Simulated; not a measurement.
# Relaxation around Hf on the In site in InP

Hf on the In site in InP, a crystal with space group F4̄3m: charge state +1, in a supercell of 54 atoms. The atoms were relaxed with r²SCAN.

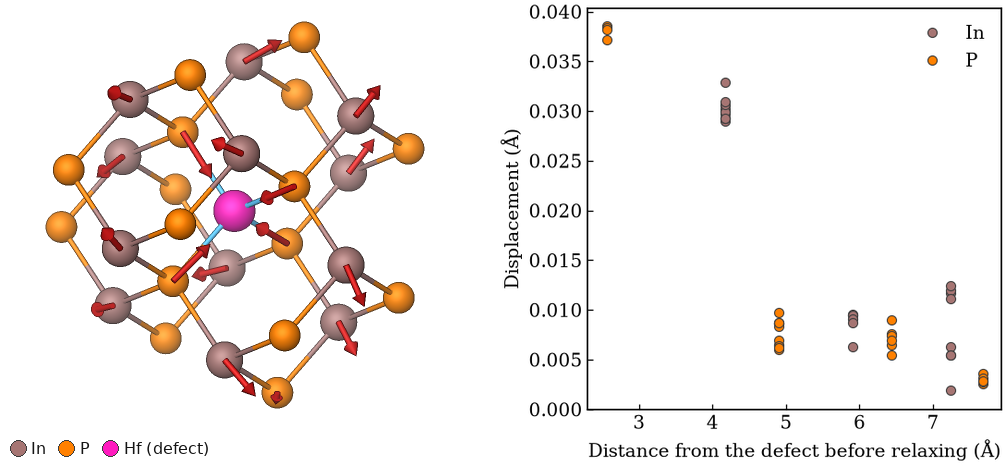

Left: the surroundings of the defect before relaxing, with arrows 39 times as long as the displacements. Right: how far each other atom moves.

The nearest neighbours of the Hf atom are four P. Their distance from it shrinks from 2.56 to 2.52 Å on average. The largest displacement of another atom is 0.04 Å; beyond 6.3 Å, half the shortest distance between a defect and its periodic image, no atom moves by more than 0.02 Å.

Cost of the run (relaxation of atoms, r2SCAN, HfIn26P27, 54 atoms, charge +1, k-mesh 2×2×2, cutoff 500 eV): 9.9 min of wall time on 4 threads of Intel Xeon Platinum 8259CL at 2.50GHz (Skylake/Cascade Lake), shared host.
